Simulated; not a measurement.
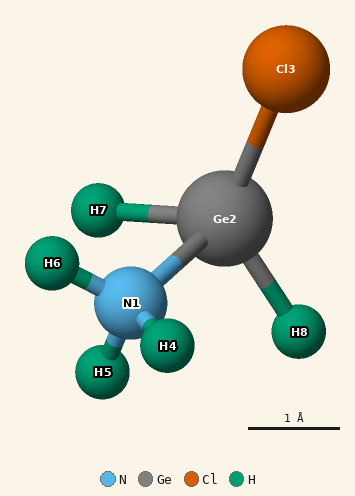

Figure 1. The structure (ball-and-stick view, seen at a tilt; atoms are numbered from 1 in the order of the input). Sticks mark near contacts.

## Two runs on GeNH₅Cl

System: GeNH₅Cl, charge +1, SMILES [NH3+][GeH2][Cl].
Method of run A: RHF/def2-TZVP.

Text and figures count atoms from 1; the logs count them from 0 in places.

**The input, run A**
```yaml
crystal:
  periodic: [false, false, false]
  atoms:
    - { symbol: "N", position_ang: [-0.62038, 0.752359, -0.066985] }
    - { symbol: Ge, position_ang: [0.725309, -0.721586, -0.029854] }
    - { symbol: Cl, position_ang: [-0.186358, -1.952843, 1.41832] }
    - { symbol: H, position_ang: [-1.597438, 0.680356, -0.434775] }
    - { symbol: H, position_ang: [-0.035318, 1.304451, -0.780383] }
    - { symbol: H, position_ang: [-0.683562, 1.36256, 0.755499] }
    - { symbol: H, position_ang: [1.753807, 0.409161, 0.429955] }
    - { symbol: H, position_ang: [0.77583, -0.9395, -1.574358] }
total_charge: 1
basis:
  gaussian: { orbitals: def2-TZVP }
hamiltonian:
  xc: hf
output:
  forces: true
```

Command:
```bash
dft run input.yaml --threads 1 --pin off --max-ram 2560MiB --backend cpu --events-out ev --progress --plain --runs-dir out
```

Hardware: 1 thread of Intel Xeon @ 2.50GHz (Skylake/Cascade Lake), 32 GiB of memory available, shared host.

**Output (run A)**
```
Engine: dft, x86_64-unknown-linux-gnu
Functional definition: HF
  exchange = exact_x
  correlation = 0
1189 factors; their error is unknown
mean field evaluation 1: about -70528.5185 eV, gradient 4.2e1 eV
mean field evaluation 2: about -70531.3182 eV, gradient 2.3e1 eV
mean field evaluation 4: about -70532.2852 eV, gradient 1.2e0 eV
mean field evaluation 8: about -70533.5748 eV, gradient 5.4e-1 eV
mean field -70533.57507193 eV, -2592.0610745189 hartree, gradient 9.2e-6 eV, S^2 0.000000; 0 other end points of the search recorded, 0 dependent functions left out
the calculation of the forces begins
reference -70533.57507193 eV, -2592.0610745189 hartree; 30, 30 occupied and 116, 116 virtual orbitals, 1189 factors
Total energy: -70533.57507193 eV, -2592.0610745189 hartree
Atom 0 at    -0.620380     0.752359    -0.066985 Å, force    -0.155554     2.333895    -2.117642 eV/Å
Atom 1 at     0.725309    -0.721586    -0.029854 Å, force     0.006427     1.562531     0.266542 eV/Å
Atom 2 at    -0.186358    -1.952843     1.418320 Å, force     0.581767    -0.138835    -0.485793 eV/Å
Atom 3 at    -1.597438     0.680356    -0.434775 Å, force     1.637806    -0.233409     0.407644 eV/Å
Atom 4 at    -0.035318     1.304451    -0.780383 Å, force    -2.083830    -0.575215     1.496419 eV/Å
Atom 5 at    -0.683562     1.362560     0.755499 Å, force     0.227992    -0.757790    -0.460210 eV/Å
Atom 6 at     1.753807     0.409161     0.429955 Å, force    -0.190326    -1.563039    -0.023395 eV/Å
Atom 7 at     0.775830    -0.939500    -1.574358 Å, force    -0.024282    -0.628138     0.916434 eV/Å
Dipole moment:    -0.262737     1.051992    -0.564616 e Å
```

For run B the input was changed thus:
```diff
-    - { symbol: "N", position_ang: [-0.62038, 0.752359, -0.066985] }
-    - { symbol: Ge, position_ang: [0.725309, -0.721586, -0.029854] }
-    - { symbol: Cl, position_ang: [-0.186358, -1.952843, 1.41832] }
-    - { symbol: H, position_ang: [-1.597438, 0.680356, -0.434775] }
-    - { symbol: H, position_ang: [-0.035318, 1.304451, -0.780383] }
-    - { symbol: H, position_ang: [-0.683562, 1.36256, 0.755499] }
-    - { symbol: H, position_ang: [1.753807, 0.409161, 0.429955] }
-    - { symbol: H, position_ang: [0.77583, -0.9395, -1.574358] }
+    - { symbol: "N", position_ang: [-0.617311, 0.76172, -0.080001] }
+    - { symbol: Ge, position_ang: [0.726446, -0.7165, -0.02418] }
+    - { symbol: Cl, position_ang: [-0.185818, -1.955542, 1.412747] }
+    - { symbol: H, position_ang: [-1.549854, 0.556016, -0.435598] }
+    - { symbol: H, position_ang: [-0.151434, 1.360218, -0.789335] }
+    - { symbol: H, position_ang: [-0.74222, 1.335583, 0.752803] }
+    - { symbol: H, position_ang: [1.899082, 0.201397, 0.360107] }
+    - { symbol: H, position_ang: [0.614254, -1.037819, -1.523974] }
```

Predict how the results change.

With the same method and basis, run B lies 12.5 kcal/mol lower. The largest force goes from 3.155 to 1.774 eV/Å.

**Output (run B)**
```
Engine: dft, x86_64-unknown-linux-gnu
Functional definition: HF
  exchange = exact_x
  correlation = 0
1189 factors; their error is unknown
mean field evaluation 1: about -70529.1683 eV, gradient 4.2e1 eV
mean field evaluation 2: about -70531.9481 eV, gradient 2.2e1 eV
mean field evaluation 4: about -70532.8266 eV, gradient 1.2e0 eV
mean field evaluation 8: about -70534.1164 eV, gradient 5.3e-1 eV
mean field -70534.11666328 eV, -2592.0809776342 hartree, gradient 8.7e-6 eV, S^2 0.000000; 0 other end points of the search recorded, 0 dependent functions left out
the calculation of the forces begins
reference -70534.11666328 eV, -2592.0809776342 hartree; 30, 30 occupied and 116, 116 virtual orbitals, 1189 factors
Total energy: -70534.11666328 eV, -2592.0809776342 hartree
Atom 0 at    -0.617311     0.761720    -0.080001 Å, force     0.173139     1.420225    -1.049488 eV/Å
Atom 1 at     0.726446    -0.716500    -0.024180 Å, force    -0.455324     0.617175    -0.095430 eV/Å
Atom 2 at    -0.185818    -1.955542     1.412747 Å, force     0.451726    -0.049647    -0.275278 eV/Å
Atom 3 at    -1.549854     0.556016    -0.435598 Å, force     0.543167    -0.131825     0.187429 eV/Å
Atom 4 at    -0.151434     1.360218    -0.789335 Å, force    -1.010851    -0.262757     0.860153 eV/Å
Atom 5 at    -0.742220     1.335583     0.752803 Å, force     0.206717    -0.458740    -0.310926 eV/Å
Atom 6 at     1.899082     0.201397     0.360107 Å, force    -0.066784    -0.675869     0.177070 eV/Å
Atom 7 at     0.614254    -1.037819    -1.523974 Å, force     0.158209    -0.458562     0.506471 eV/Å
Dipole moment:    -0.270030     1.113040    -0.547819 e Å
```

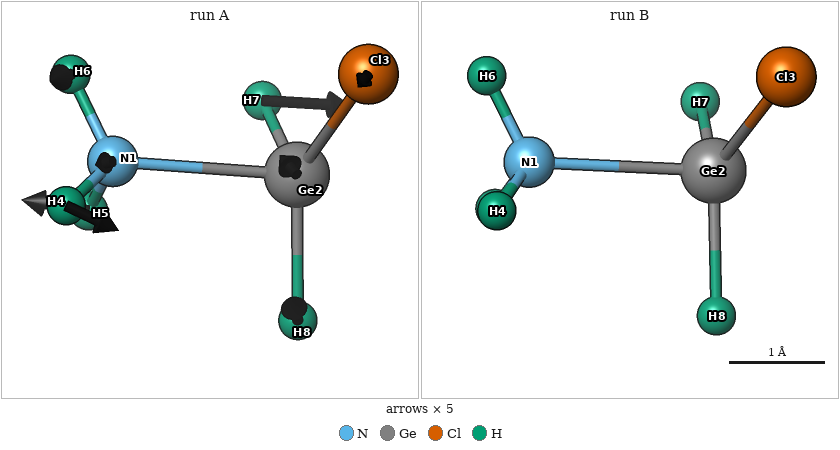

Figure 2. The two input geometries at one scale (ball-and-stick view, seen at a tilt). The black arrows on the first give the shifts of the atoms after the best rigid fit, magnified 5 times. H7 moves most after the best rigid fit: 0.20 Å. By element the largest moves are H 0.20 Å, Ge 0.08 Å, N 0.05 Å, Cl 0.04 Å. Among the contacts that change: Ge2–H7 1.596 → 1.538 Å, N1–H5 1.075 → 1.038 Å, N1–H4 1.046 → 1.019 Å, Ge2–H8 1.561 → 1.538 Å.

**The two runs side by side**

```tsv
quantity	run A	run B
outcome	converged	converged
total energy (hartree)	−2592.061075	−2592.080978
largest force (eV/Å)	3.155	1.774
basis functions	146	146
wall time (shared host)	3.9 s	3.9 s
```
